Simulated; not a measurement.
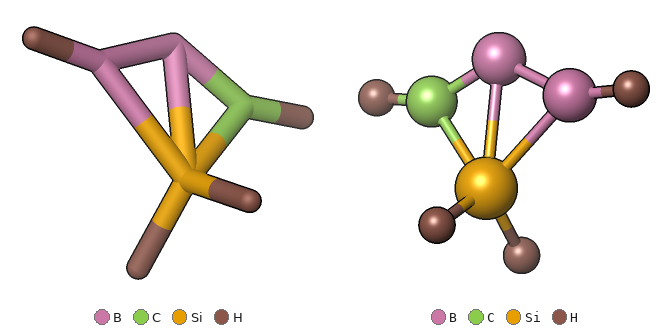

Both panels show the same species.

Computed geometry: PBE0-D4/def2-TZVP optimisation. No frequency run is at hand to confirm it as a minimum.

**Count the atoms of each element.**

CH4B2Si, 8 atoms: 1 carbon, 4 hydrogen, 2 boron and 1 silicon.

**How many bonds of each kind are drawn?**

2 Si–H, 2 B–Si, 1 B–B, 1 C–H, 1 C–B, 1 C–Si, 1 B–H. Sticks follow a distance rule.

**How many atoms are distinct by symmetry?**

7: 1 B, 1 B, 1 C, 1 Si, 1 H, 1 H, 2 H.

**Which point group does it belong to?**

Cs.

More results for the same structure follow; atom numbers are the same in all pictures, views and colours differ.

Electronic properties

No frequency run is at hand to confirm it as a minimum. Method: RKS PBE-D4/def2-TZVPP.

**What is the dispersion correction?**

−15.9 kJ/mol.

Dipole moment

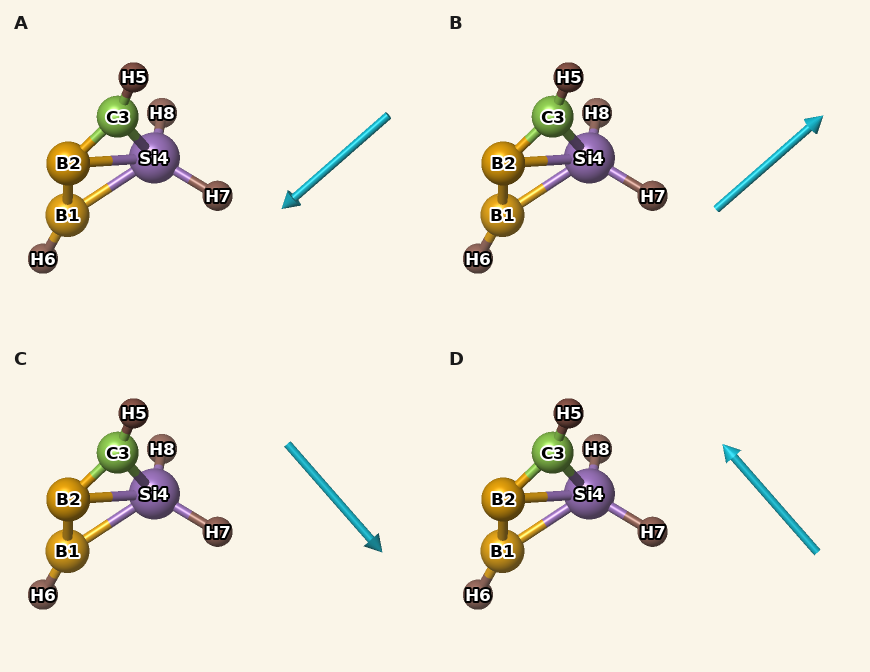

The same molecule four times, each with an arrow. No frequency run is at hand to confirm it as a minimum. Level of theory: RKS PBE0-D4/def2-TZVP.

**Which arrow points along the dipole moment, from the negative to the positive end?**

B. The dipole moment is 0.38 D; it points from the side of H6 to the side of H5 (the outermost atoms at the two ends).

Charges

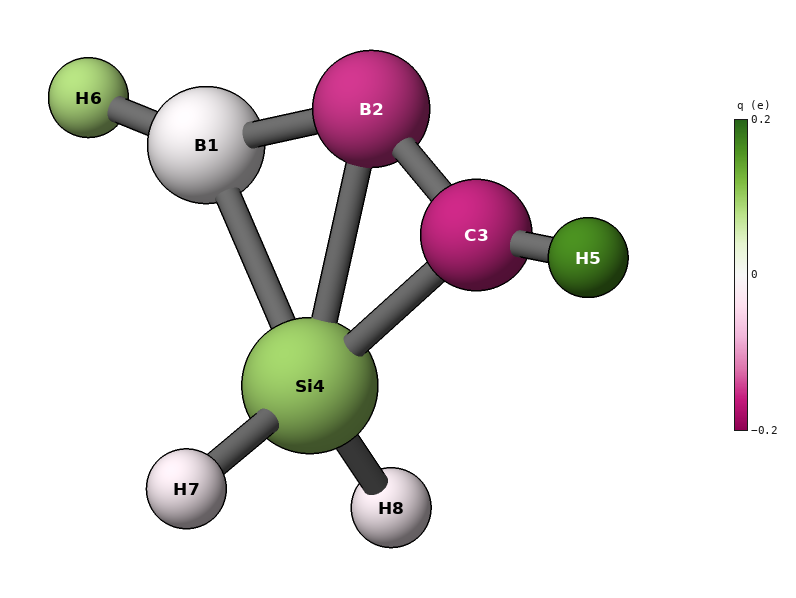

Atoms are coloured by their Mulliken charges. No frequency run is at hand to confirm it as a minimum. Method: RKS PBE0-D4/def2-TZVP.

**Which atom carries the highest charge (most positive or least negative)?**

H5 (0.16 e).

**And the lowest?**

B2, C3 (−0.15 e).

Give the Mulliken charges atom by atom.

```json
{"atom": "B1", "value (e)": "−0.01"}
{"atom": "B2", "value (e)": "−0.15"}
{"atom": "C3", "value (e)": "−0.15"}
{"atom": "Si4", "value (e)": "0.10"}
{"atom": "H5", "value (e)": "0.16"}
{"atom": "H6", "value (e)": "0.08"}
{"atom": "H7", "value (e)": "−0.02"}
{"atom": "H8", "value (e)": "−0.02"}
```

Mulliken values depend strongly on the basis set and can even reverse the polarity of a bond.

Wall-clock times with 8 atoms in the input: PBE-D4/def2-TZVPP, 1.8 s; PBE0-D4/def2-TZVP, 17 s. They ran on 2 threads of Arm Neoverse V2. Launch command: `dft run in.yaml --threads 2 --pin off --events-out ev --progress --plain --max-ram 4352MiB`. Each time covers all that its run computed. The hosts were shared, and the program was a development build.
